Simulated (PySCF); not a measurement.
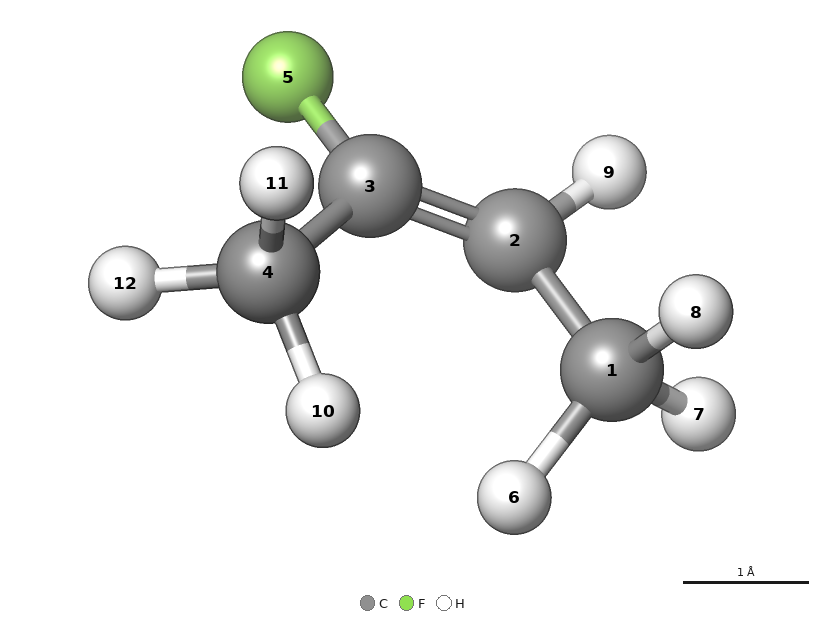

Geometry: a distorted geometry made from a computed GFN2-xTB structure, not a minimum.

Estimate the angles C2–C1–H6, C2–C1–H7, C2–C1–H8, C1–C2–C3, C1–C2–H9, C3–C2–H9, C2–C3–C4, C2–C3–F5, C4–C3–F5, C3–C4–H10, C3–C4–H11, C3–C4–H12.

| angle | degrees |
| --- | --- |
| C2–C1–H6 | 110.4 |
| C2–C1–H7 | 101.2 |
| C2–C1–H8 | 111.7 |
| C1–C2–C3 | 122.0 |
| C1–C2–H9 | 103.1 |
| C3–C2–H9 | 129.2 |
| C2–C3–C4 | 125.7 |
| C2–C3–F5 | 114.2 |
| C4–C3–F5 | 116.5 |
| C3–C4–H10 | 110.4 |
| C3–C4–H11 | 105.5 |
| C3–C4–H12 | 108.7 |

Cost: the PBE0/pcSseg-1 NMR shielding run behind this (12 atoms in its input) took 16 s on one thread (processor not recorded).
